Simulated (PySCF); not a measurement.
## C4H5FSSi: core-level calculation

C4H5FSSi, SMILES Fc1ccc([SiH3])s1, computed with delta-SCF UKS SCAN, def2-TZVP on the ionised atom, pcseg-1 elsewhere, spin-free X2C (PySCF 2.14.0).

Figures and captions count atoms from 1; the log counts them from 0 in places.

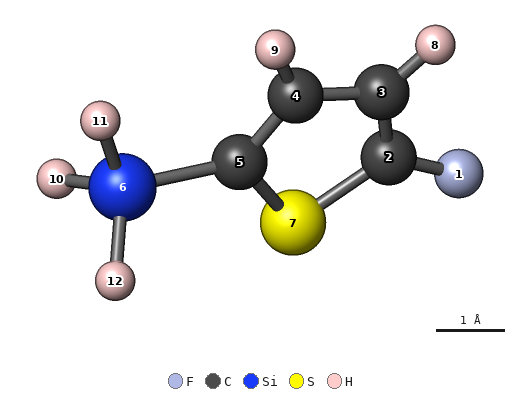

The structure as given in the input (ball-and-stick view, seen at a tilt; atoms are numbered from 1 in the order of the input).

**Input**
```
{"job": {"kind": "xps", "basis": "def2-TZVP"}, "charge": 0, "multiplicity": 1}
F     -2.955697     1.495721    -0.721615
C     -1.805625     0.933895    -0.410834
C     -1.617666    -0.290143     0.163888
C     -0.232153    -0.552098     0.347829
C      0.601408     0.458444    -0.081252
Si     2.465012     0.482195    -0.007541
S     -0.330527     1.770861    -0.730313
H     -2.436253    -0.956515     0.434580
H      0.147873    -1.474547     0.791301
H      3.061988     0.625411    -1.369913
H      2.889440    -0.816687     0.592896
H      2.963886     1.611779     0.833964
```

The first line tells a small driver script what to run in PySCF; the rest is the geometry in Å.

Launch command:
```bash
OMP_NUM_THREADS=1 python <driver script> task.json out
```

**Output**
```
ground state, core basis on atom 0 (F), 148 functions
  cycle   1  E = -944.42330956  |g| = 5.83e-01
  cycle   2  E = -944.24826262  |g| = 1.02e+00
  cycle   3  E = -944.47994157  |g| = 2.03e-01
  cycle   4  E = -944.49150851  |g| = 6.99e-02
  cycle   5  E = -944.49238624  |g| = 2.88e-02
  cycle   6  E = -944.49258364  |g| = 1.10e-02
  cycle   7  E = -944.49261509  |g| = 4.89e-03
  cycle   8  E = -944.49262240  |g| = 9.24e-04
  cycle   9  E = -944.49262327  |g| = 4.01e-04
  E(ground) = -944.54496521 Eh
hole in F 1s of atom 0
  cycle   1  E = -918.09293094  |g| = 2.46e+00
[... 142 cycles left out ...]
  cycle   3  E = -937.75099660  |g| = 7.88e-01
  cycle   4  E = -938.09757260  |g| = 3.56e-01
  cycle   5  E = -938.14919873  |g| = 2.15e-01
  cycle   6  E = -938.16996717  |g| = 9.70e-02
  cycle   7  E = -938.17419788  |g| = 2.27e-02
  cycle   8  E = -938.17436688  |g| = 1.53e-02
  cycle   9  E = -938.17448450  |g| = 3.65e-03
  cycle  10  E = -938.17449119  |g| = 1.77e-03
  cycle  11  E = -938.17449166  |g| = 7.94e-04
  cycle  12  E = -938.17449277  |g| = 3.72e-04
  E(ion) = -938.21908524 Eh   <S^2> = 0.7547   hole on atom = 1.001   binding energy = 171.242 eV
  2p3/2 = 170.695 eV   2p1/2 = 171.909 eV
```

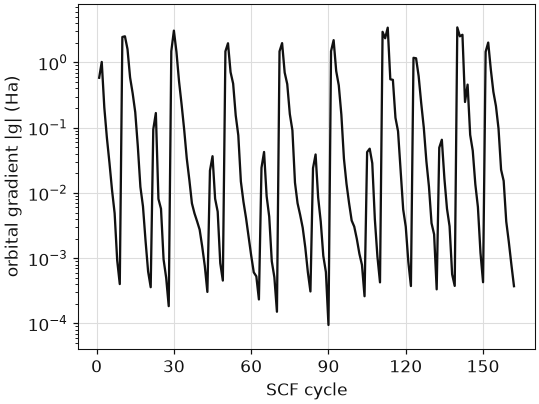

Convergence of the self-consistent field: orbital gradient |g| against the SCF cycle. All cycles printed in the log are drawn one after another.

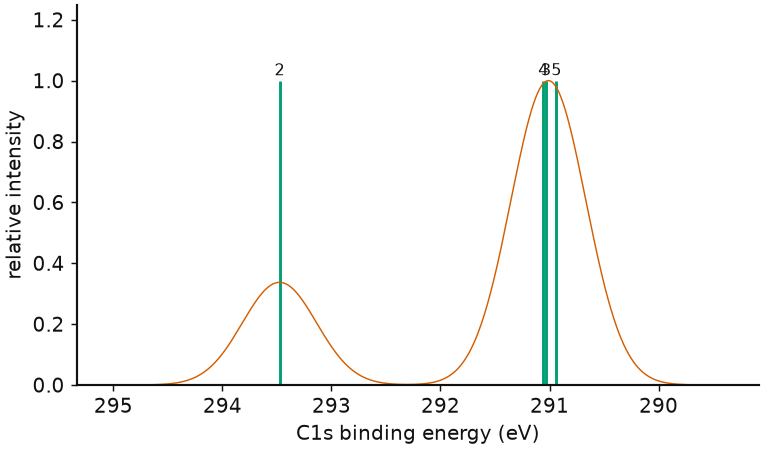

C1s binding energies by ΔSCF of the atoms computed, labelled by atom number, with a Gaussian envelope of 0.8 eV full width. They run from 290.94 eV (atom 5) to 293.48 eV (atom 2).

**Summary**

```tsv
quantity	value
outcome	converged
hardware	1 CPU thread, shared host
wall time	40 s
peak memory	0.58 GiB
```

Hardware: one thread of Intel Xeon 6975P-C. The machine was shared with other jobs.
